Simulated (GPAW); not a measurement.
# RhI3 monolayer in an electric field

How does RhI3 monolayer screen a perpendicular field?

Main program and level: GPAW 26.7.0; GPAW, PAW setups; layer in a repeated cell with vacuum, relaxation of atoms and in-plane cell, in the first sound run; inputs show where later runs differ.

**1. Set-up**

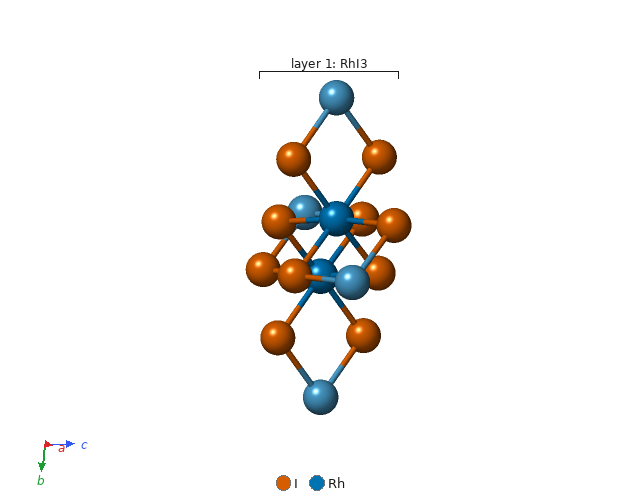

The cell as given, from the side, with the c axis across the page (iodine orange, rhodium blue). Some periodic images of atoms are drawn too.

The cell holds 8 atoms: 6 I and 2 Rh. Its edges and angles: a = 6.976 Å, b = 6.976 Å, c = 21.181 Å, α = 90.0°, β = 90.0°, γ = 120.0°. Vacuum lies along c.

**2. Relaxation**

Forces are removed first; all later runs use this geometry.

run.py

```python
import json
import numpy as np
from ase import Atoms
from ase.filters import FrechetCellFilter
from ase.optimize import BFGS
from gpaw import GPAW, PW

slab = Atoms(
    ['I', 'I', 'I', 'Rh', 'Rh', 'I', 'I', 'I'],
    positions=[
        [4.46496, 0.00000, 9.00000],
        [-2.23248, 3.86677, 9.00000],
        [1.25577, 2.17506, 9.00000],
        [-0.00000, 4.02788, 10.59064],
        [3.48825, 2.01394, 10.59064],
        [2.51154, 0.00000, 12.18128],
        [-1.25577, 2.17506, 12.18128],
        [2.23248, 3.86677, 12.18128]],
    cell=[[6.9765, 0.0, 0.0], [-3.48825, 6.04183, 0.0], [0.0, 0.0, 21.1813]],
    pbc=[True, True, True])

slab.calc = GPAW(mode=PW(600), xc='PBE', kpts={'size': (6, 6, 1), 'gamma': True},
                 occupations={'name': 'fermi-dirac', 'width': 0.05}, nbands='160%',
                 convergence={'density': 1e-05}, maxiter=200,
                 symmetry={'tolerance': 1e-3}, txt='slab.txt')
result = {}
# The in-plane cell is free; stress needs a cell that repeats along all three vectors
path = []
opt = BFGS(FrechetCellFilter(slab, mask=[1, 1, 0, 0, 0, 1]), maxstep=0.2)
opt.attach(lambda: path.append((slab.get_potential_energy(), slab.positions.tolist(), slab.get_forces().tolist())))
result['relaxed'] = bool(opt.run(fmax=0.02, steps=45))
result['path'] = path
result['cell'] = slab.cell.tolist()
print('in-plane lattice', slab.cell.cellpar().round(4)[[0, 1, 5]])
energy = slab.get_potential_energy()
fermi = slab.calc.get_fermi_level()
v = slab.calc.get_electrostatic_potential().mean((0, 1)) - fermi
n = slab.calc.get_pseudo_density().mean((0, 1))
L = slab.cell[2, 2]
z = np.arange(len(v)) * L / len(v)
low, high = slab.positions[:, 2].min(), slab.positions[:, 2].max()
below, above = np.interp([low - 6.8, high + 6.8], z, v)
slopes = [np.interp(x, z, np.gradient(v, z)) for x in (low - 6.8, high + 6.8)]
eps = np.array([[slab.calc.get_eigenvalues(k, s) for k in range(len(slab.calc.get_ibz_k_points()))]
                for s in range(slab.calc.get_number_of_spins())]) - fermi
top, bottom = eps[eps < 0].max(), eps[eps > 0].min()
dipole = slab.get_dipole_moment()[2]
print(f'energy {energy:.4f} eV, Fermi level {fermi:.4f} eV, dipole {dipole:.5f} e A')
print(f'potential 6.8 A off the faces, from the Fermi level: lower {below:.4f} eV, upper {above:.4f} eV')
print(f'slope of the potential there: lower {slopes[0]:.5f}, upper {slopes[1]:.5f} eV/A')
print(f'nearest levels on the mesh: {top:.4f} and {bottom:.4f} eV')
print('magnetic moment', round(slab.get_magnetic_moment(), 3))
result.update(energy=energy, fermi=fermi, dipole=dipole, below=below, above=above, slopes=slopes, edges=[top, bottom],
              z=z.tolist(), v=v.tolist(), n=n.tolist(), positions=slab.positions.tolist(),
              forces=slab.get_forces(apply_constraint=False).tolist(), moments=slab.get_magnetic_moments().tolist())
json.dump(result, open('result.json', 'w'))
```

Started as:

```
$ OMP_NUM_THREADS=1 OPENBLAS_NUM_THREADS=1 python run.py
```

The log of the run:

```text
Step          Energy          fmax
BFGS:    0      -25.577466        0.521709
BFGS:    1      -25.603237        0.462234
BFGS:    2      -25.688141        0.118991
BFGS:    3      -25.690077        0.093544
BFGS:    4      -25.691158        0.088099
BFGS:    5      -25.697409        0.063049
BFGS:    6      -25.699512        0.038806
BFGS:    7      -25.700124        0.018986
in-plane lattice [  6.9462   6.9462 120.    ]
energy -25.7001 eV, Fermi level -2.0970 eV, dipole -0.00017 e A
potential 6.8 A off the faces, from the Fermi level: lower 4.9765 eV, upper 4.9771 eV
slope of the potential there: lower -0.00018, upper -0.00011 eV/A
nearest levels on the mesh: -0.6182 and 0.6303 eV
magnetic moment 0.0
```

The job ended after 35 min (1 thread of Arm Neoverse V1, shared host; peak memory 1.2 GiB).

This step gave:

| Property | Result |
| --- | --- |
| dipole along the normal | -1.69e-4 e·Å |
| levels nearest the Fermi level on the mesh | -0.6182, 0.6303 eV from the Fermi level |

Electrostatic potential energy of an electron (without an applied field's), less the Fermi level, planar mean against z:

```csv
z (Å),"electrostatic potential energy of an electron (without an applied field's), less the Fermi level, planar mean (eV)"
0,4.98
2,4.98
4,4.98
6,4.97
8,2.57
10,-2.65
12,-15.3
14,4.75
16,4.98
18,4.98
20,4.98
```

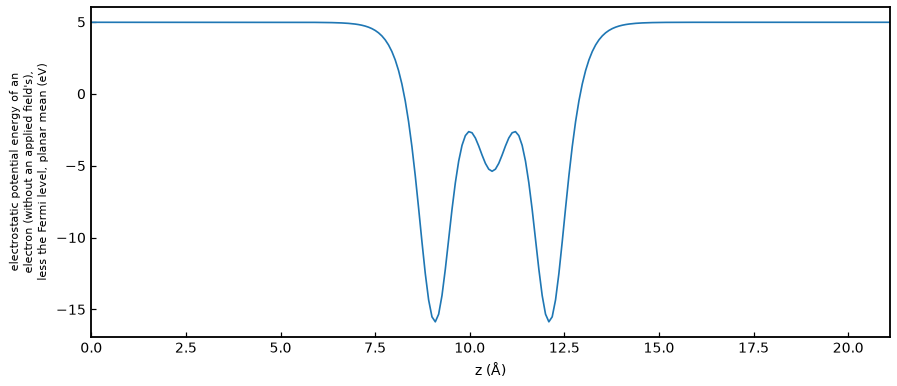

Electrostatic potential energy of an electron (without an applied field's), less the Fermi level, planar mean against z.

The pseudo valence density, planar mean oscillates, so the rows of the table below give means over windows of 2 Å about each position, cut where the curve ends. Its maxima inside the range that stand out by 2 % of the span (Å: e/Å³): 8.6: 0.270, 10.6: 0.847, 12.5: 0.270. Its minima: 9.0: 0.141, 12.2: 0.141.

Pseudo valence density, planar mean against z; means over each step:

| z (Å) | pseudo valence density, planar mean (e/Å³) |
| --- | --- |
| 4 | 3.7e-6 |
| 6 | 0.00110 |
| 8 | 0.121 |
| 10 | 0.445 |
| 12 | 0.263 |
| 14 | 0.0317 |
| 16 | 1.0e-4 |
| 18 | 0 |

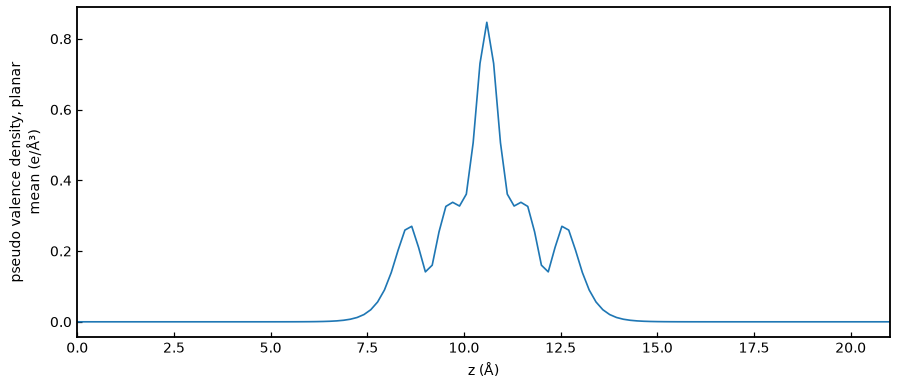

Pseudo valence density, planar mean, plotted against z.

The relaxation lowered the energy of the cell by 0.123 eV (energies extrapolated to zero smearing; the optimiser's log prints free energies). The largest force left on a free atom is 0.0051 eV/Å.

**3. The slab's potential**

With the geometry fixed, the planar mean of the potential gives the vacuum level on each side.

This step: GPAW, PAW setups; slab in vacuum (GPAW 26.7.0).

The cell differs from the one that the last finished run ended in (c 21.181 → 21.031 Å).

run.py

```python
import json
import numpy as np
from ase import Atoms
from gpaw import GPAW, PW

slab = Atoms(
    ['I', 'I', 'I', 'Rh', 'Rh', 'I', 'I', 'I'],
    positions=[
        [4.45957, -0.00000, 9.00000],
        [-2.22979, 3.86211, 9.00000],
        [1.24331, 2.15349, 9.00000],
        [0.00000, 4.01039, 10.51545],
        [3.47310, 2.00519, 10.51545],
        [2.48663, 0.00000, 12.03089],
        [-1.24331, 2.15349, 12.03089],
        [2.22979, 3.86211, 12.03089]],
    cell=[[6.9462, 0.0, 0.0], [-3.4731, 6.01559, 0.0], [0.0, 0.0, 21.0309]],
    pbc=[True, True, False])

slab.calc = GPAW(mode=PW(400), xc='PBE', kpts={'size': (6, 6, 1), 'gamma': True},
                 occupations={'name': 'fermi-dirac', 'width': 0.05}, nbands='160%',
                 convergence={'density': 1e-05}, maxiter=200,
                 poissonsolver={'dipolelayer': 'xy'},
                 symmetry={'tolerance': 1e-3}, txt='slab.txt')
result = {}
energy = slab.get_potential_energy()
fermi = slab.calc.get_fermi_level()
v = slab.calc.get_electrostatic_potential().mean((0, 1)) - fermi
n = slab.calc.get_pseudo_density().mean((0, 1))
L = slab.cell[2, 2]
z = np.arange(len(v)) * L / len(v)
low, high = slab.positions[:, 2].min(), slab.positions[:, 2].max()
below, above = np.interp([low - 6.8, high + 6.8], z, v)
slopes = [np.interp(x, z, np.gradient(v, z)) for x in (low - 6.8, high + 6.8)]
eps = np.array([[slab.calc.get_eigenvalues(k, s) for k in range(len(slab.calc.get_ibz_k_points()))]
                for s in range(slab.calc.get_number_of_spins())]) - fermi
top, bottom = eps[eps < 0].max(), eps[eps > 0].min()
dipole = slab.get_dipole_moment()[2]
print(f'energy {energy:.4f} eV, Fermi level {fermi:.4f} eV, dipole {dipole:.5f} e A')
print(f'potential 6.8 A off the faces, from the Fermi level: lower {below:.4f} eV, upper {above:.4f} eV')
print(f'slope of the potential there: lower {slopes[0]:.5f}, upper {slopes[1]:.5f} eV/A')
print(f'nearest levels on the mesh: {top:.4f} and {bottom:.4f} eV')
print('magnetic moment', round(slab.get_magnetic_moment(), 3))
result.update(energy=energy, fermi=fermi, dipole=dipole, below=below, above=above, slopes=slopes, edges=[top, bottom],
              z=z.tolist(), v=v.tolist(), n=n.tolist(), positions=slab.positions.tolist(),
              forces=slab.get_forces(apply_constraint=False).tolist(), moments=slab.get_magnetic_moments().tolist())
json.dump(result, open('result.json', 'w'))
```

The log of the run:

```text
energy -25.6200 eV, Fermi level -2.0756 eV, dipole 0.00024 e A
potential 6.8 A off the faces, from the Fermi level: lower 4.9754 eV, upper 4.9767 eV
slope of the potential there: lower -0.00003, upper 0.00003 eV/A
nearest levels on the mesh: -0.6184 and 0.6307 eV
magnetic moment 0.0
```

Wall time 4 min (1 thread); peak memory 0.48 GiB.

Numbers from this step:

* dipole along the normal: 2.38e-4 e·Å
* levels nearest the Fermi level on the mesh: -0.6184, 0.6307 eV from the Fermi level
* upper work function: 4.977 eV
* lower work function: 4.975 eV
* upper ionisation energy: 5.595 eV

The electrostatic potential energy of an electron (without an applied field's), less the Fermi level, planar mean by z:

| z (Å) | electrostatic potential energy of an electron (without an applied field's), less the Fermi level, planar mean (eV) |
| --- | --- |
| 0 | 4.98 |
| 2 | 4.98 |
| 4 | 4.98 |
| 6 | 4.97 |
| 8 | 1.98 |
| 10 | -2.78 |
| 12 | -15.7 |
| 14 | 4.79 |
| 16 | 4.98 |
| 18 | 4.98 |
| 20 | 4.98 |

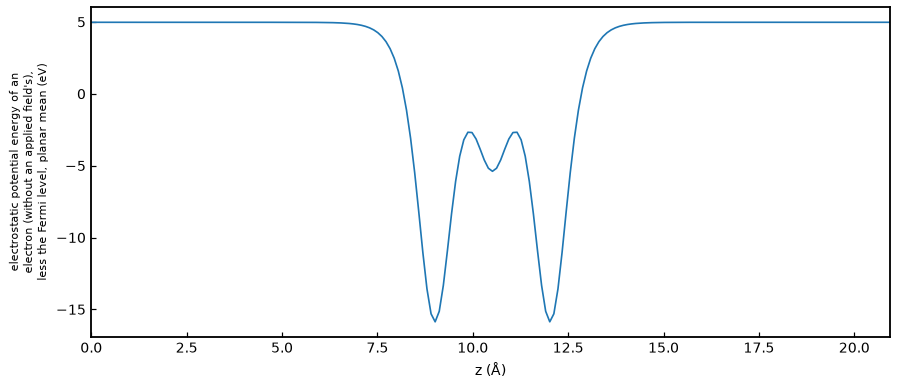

Electrostatic potential energy of an electron (without an applied field's), less the Fermi level, planar mean against z.

The pseudo valence density, planar mean oscillates, so the rows of the table below give means over windows of 1 Å about each position, cut where the curve ends. Its maxima inside the range that stand out by 2 % of the span (Å: e/Å³): 8.6: 0.268, 10.5: 0.847, 12.4: 0.268. Its minima: 9.0: 0.137, 12.0: 0.137.

The pseudo valence density, planar mean by z; means over each step:

| z (Å) | pseudo valence density, planar mean (e/Å³) |
| --- | --- |
| 5 | 3.6e-5 |
| 6 | 6.3e-4 |
| 7 | 0.0110 |
| 8 | 0.140 |
| 9 | 0.222 |
| 10 | 0.476 |
| 11 | 0.490 |
| 12 | 0.224 |
| 13 | 0.146 |
| 14 | 0.0122 |
| 15 | 6.9e-4 |
| 16 | 3.9e-5 |

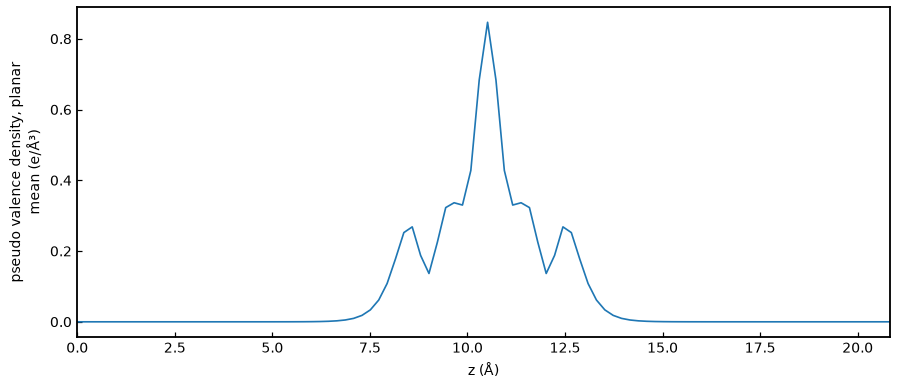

Pseudo valence density, planar mean against z.

The layer is gapped, so the Fermi level lies somewhere inside the gap, set by smearing and numerics, and these work functions are no property of the material; the band edges below the vacuum level are. The potential is flat to 3.1e-5 eV/Å where it is read, so the vacuum is wide enough.

**4. In a field**

A uniform field along the normal polarises the slab; the atoms stay fixed, so this is the electronic response alone.

Edit run.py of step 3 so:

```diff
@@ -4,2 +4,3 @@
 from gpaw import GPAW, PW
+from gpaw.external import ConstantElectricField
 
@@ -23,2 +24,3 @@
                  poissonsolver={'dipolelayer': 'xy'},
+                 external=ConstantElectricField(-0.2, [0, 0, 1]),
                  symmetry={'tolerance': 1e-3}, txt='slab.txt')
```

The log of the run:

```text
energy -25.6446 eV, Fermi level -2.0775 eV, dipole -0.24585 e A
potential 6.8 A off the faces, from the Fermi level: lower 4.4466 eV, upper 5.5113 eV
slope of the potential there: lower -0.00003, upper 0.00003 eV/A
nearest levels on the mesh: -0.6181 and 0.6304 eV
magnetic moment 0.0
```

Run time: 12 min. Hardware: 1 thread; peak memory 0.76 GiB.

Numbers from this step:

```yaml
dipole_along_the_normal: -0.2458 e·Å
levels_nearest_the_fermi_level_on_the_mesh: -0.6181, 0.6304 eV from the Fermi level
potential_below_the_slab_the_applied_field_s_own_ramp_left_out: 4.447 eV from the Fermi level
potential_above_the_slab_the_applied_field_s_own_ramp_left_out: 5.511 eV from the Fermi level
```

Table of electrostatic potential energy of an electron (without an applied field's), less the Fermi level, planar mean by z:

```csv
z (Å),"electrostatic potential energy of an electron (without an applied field's), less the Fermi level, planar mean (eV)"
0,4.98
2,4.45
4,4.45
6,4.44
8,1.53
10,-2.88
12,-15.5
14,5.31
16,5.51
18,5.51
20,5.51
```

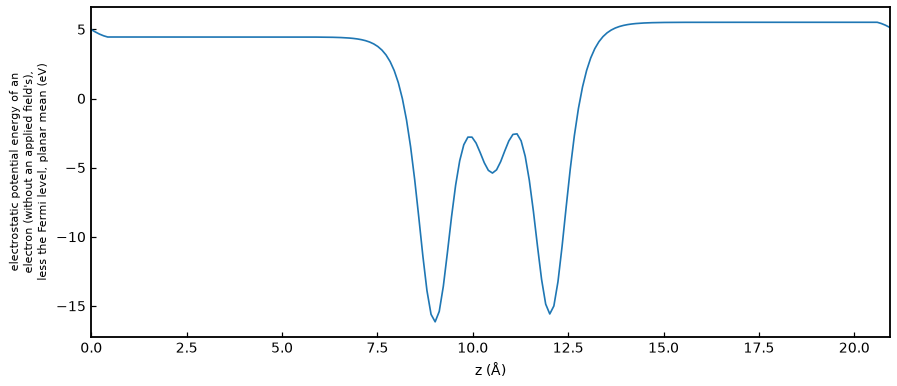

Electrostatic potential energy of an electron (without an applied field's), less the Fermi level, planar mean, plotted against z.

The dipole is now -0.246 e Å, against 2.4e-4 in the run without a field.

**5. In a field**

Edit run.py of step 4 so:

```diff
@@ -24,3 +24,3 @@
                  poissonsolver={'dipolelayer': 'xy'},
-                 external=ConstantElectricField(-0.2, [0, 0, 1]),
+                 external=ConstantElectricField(-0.1, [0, 0, 1]),
                  symmetry={'tolerance': 1e-3}, txt='slab.txt')
```

The log of the run:

```text
energy -25.6261 eV, Fermi level -2.0761 eV, dipole -0.12290 e A
potential 6.8 A off the faces, from the Fermi level: lower 4.7107 eV, upper 5.2429 eV
slope of the potential there: lower -0.00003, upper 0.00003 eV/A
nearest levels on the mesh: -0.6183 and 0.6306 eV
magnetic moment 0.0
```

Run time: 11 min. Hardware: 1 thread; peak memory 0.76 GiB.

This step gave:

- dipole along the normal: -0.1229 e·Å
- levels nearest the Fermi level on the mesh: -0.6183, 0.6306 eV from the Fermi level
- potential below the slab, the applied field's own ramp left out: 4.711 eV from the Fermi level
- potential above the slab, the applied field's own ramp left out: 5.243 eV from the Fermi level

Electrostatic potential energy of an electron (without an applied field's), less the Fermi level, planar mean against z:

```
z (Å)  electrostatic potential energy of an electron (without an applied field's), less the Fermi level, planar mean (eV)
    0                                                                                                                4.98
    1                                                                                                                4.71
    2                                                                                                                4.71
    3                                                                                                                4.71
    4                                                                                                                4.71
    5                                                                                                                4.71
    6                                                                                                                4.70
    7                                                                                                                4.55
    8                                                                                                                1.76
    9                                                                                                               -15.9
   10                                                                                                               -2.83
   11                                                                                                               -2.87
   12                                                                                                               -15.6
   13                                                                                                                1.95
   14                                                                                                                5.05
   15                                                                                                                5.23
   16                                                                                                                5.24
   17                                                                                                                5.24
   18                                                                                                                5.24
   19                                                                                                                5.24
   20                                                                                                                5.24
```

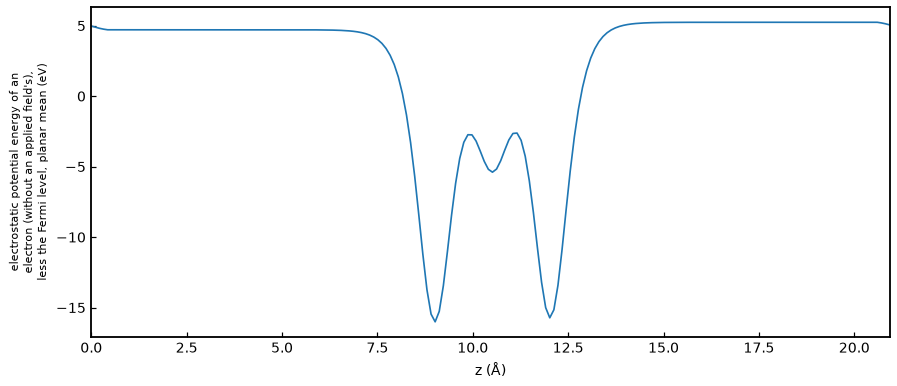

Electrostatic potential energy of an electron (without an applied field's), less the Fermi level, planar mean against z.

The dipole is now -0.123 e Å, against 2.4e-4 in the run without a field.

**6. In a field**

Edit run.py of step 5 so:

```diff
@@ -24,3 +24,3 @@
                  poissonsolver={'dipolelayer': 'xy'},
-                 external=ConstantElectricField(-0.1, [0, 0, 1]),
+                 external=ConstantElectricField(-0.05, [0, 0, 1]),
                  symmetry={'tolerance': 1e-3}, txt='slab.txt')
```

The log of the run:

```text
energy -25.6215 eV, Fermi level -2.0757 eV, dipole -0.06145 e A
potential 6.8 A off the faces, from the Fermi level: lower 4.8432 eV, upper 5.1093 eV
slope of the potential there: lower -0.00003, upper 0.00003 eV/A
nearest levels on the mesh: -0.6183 and 0.6306 eV
magnetic moment 0.0
```

Elapsed: 11 min, on 1 thread; peak memory 0.76 GiB.

The electrostatic potential energy of an electron (without an applied field's), less the Fermi level, planar mean by z:

```csv
z (Å),"electrostatic potential energy of an electron (without an applied field's), less the Fermi level, planar mean (eV)"
0,4.98
1,4.84
2,4.84
3,4.84
4,4.84
5,4.84
6,4.83
7,4.68
8,1.87
9,-15.9
10,-2.81
11,-2.89
12,-15.7
13,1.84
14,4.92
15,5.10
16,5.11
17,5.11
18,5.11
19,5.11
20,5.11
```

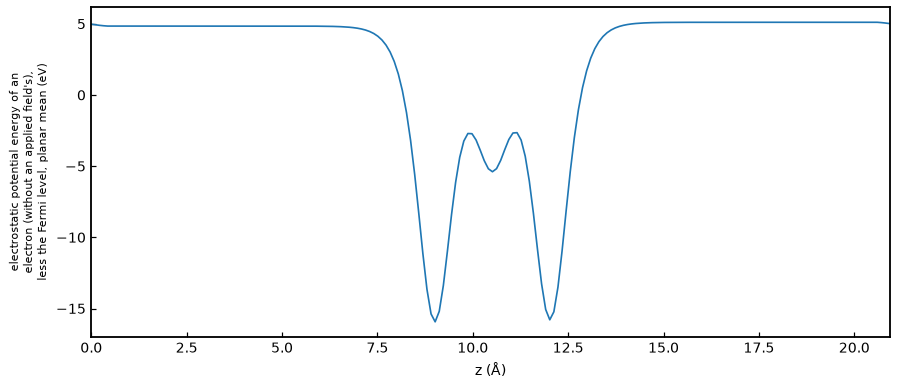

Electrostatic potential energy of an electron (without an applied field's), less the Fermi level, planar mean, plotted against z.

**7. In a field**

Edit run.py of step 6 so:

```diff
@@ -24,3 +24,3 @@
                  poissonsolver={'dipolelayer': 'xy'},
-                 external=ConstantElectricField(-0.05, [0, 0, 1]),
+                 external=ConstantElectricField(0.05, [0, 0, 1]),
                  symmetry={'tolerance': 1e-3}, txt='slab.txt')
```

The log of the run:

```text
energy -25.6215 eV, Fermi level -2.0757 eV, dipole 0.06145 e A
potential 6.8 A off the faces, from the Fermi level: lower 5.1093 eV, upper 4.8432 eV
slope of the potential there: lower -0.00003, upper 0.00003 eV/A
nearest levels on the mesh: -0.6183 and 0.6306 eV
magnetic moment 0.0
```

Elapsed: 12 min, on 1 thread; peak memory 0.76 GiB.

**8. In a field**

Edit run.py of step 7 so:

```diff
@@ -24,3 +24,3 @@
                  poissonsolver={'dipolelayer': 'xy'},
-                 external=ConstantElectricField(0.05, [0, 0, 1]),
+                 external=ConstantElectricField(0.1, [0, 0, 1]),
                  symmetry={'tolerance': 1e-3}, txt='slab.txt')
```

The log of the run:

```text
energy -25.6261 eV, Fermi level -2.0761 eV, dipole 0.12290 e A
potential 6.8 A off the faces, from the Fermi level: lower 5.2429 eV, upper 4.7107 eV
slope of the potential there: lower -0.00003, upper 0.00003 eV/A
nearest levels on the mesh: -0.6183 and 0.6306 eV
magnetic moment 0.0
```

Wall time 11 min (1 thread); peak memory 0.76 GiB.

The dipole is now 0.123 e Å, against 2.4e-4 in the run without a field.

[end of part 1 of 2]

[Logs are printed without paths, hosts, clocks, repeated set-up lines and the standing remarks that a program may print on its own settings, such as how far it seeks lower states.]

[Hosts, paths, dates, database ids (printed as entryN), source tags and the programs' standing remarks are cut or masked in the printed files.]
